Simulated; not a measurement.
# GaSb₀.₈₇₅As₀.₁₂₅: bonds in an alloy

A zinc-blende alloy, GaSb₀.₈₇₅As₀.₁₂₅, in a cell of 64 atoms, relaxed to a mean lattice constant of 6.160 Å. Calculated with the PBE functional (a plane-wave cutoff of 420 eV and 2 × 2 × 2 k-points). The mixed sites were filled at random, and cell and atoms were relaxed.

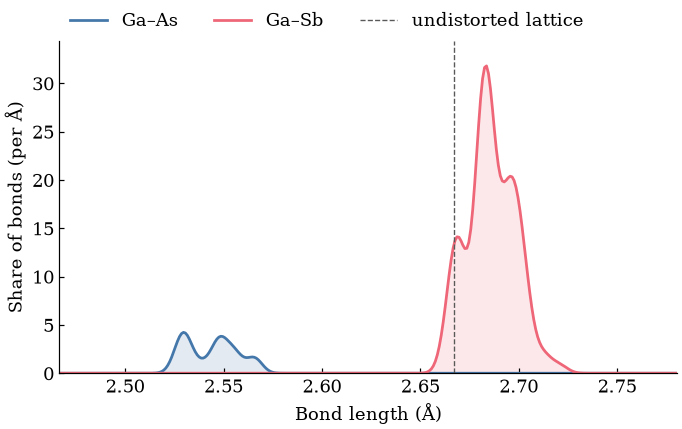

Ga–As bonds average 2.544 Å and Ga–Sb bonds 2.686 Å. On the undistorted lattice of this size all of them would measure 2.667 Å (dashed). X-ray diffraction sees that mean lattice; the bonds keep much of their own lengths by bending the angles. The curves are smoothed by 0.004 Å.

Measured cost: 14 s on 1 × NVIDIA H100 80GB HBM3 with 6 threads of AMD EPYC 7R13 (Zen 3), shared host (cell relaxation, PBE, Ga8Sb7As, 64 atoms, k-mesh 2×2×2, cutoff 420 eV).
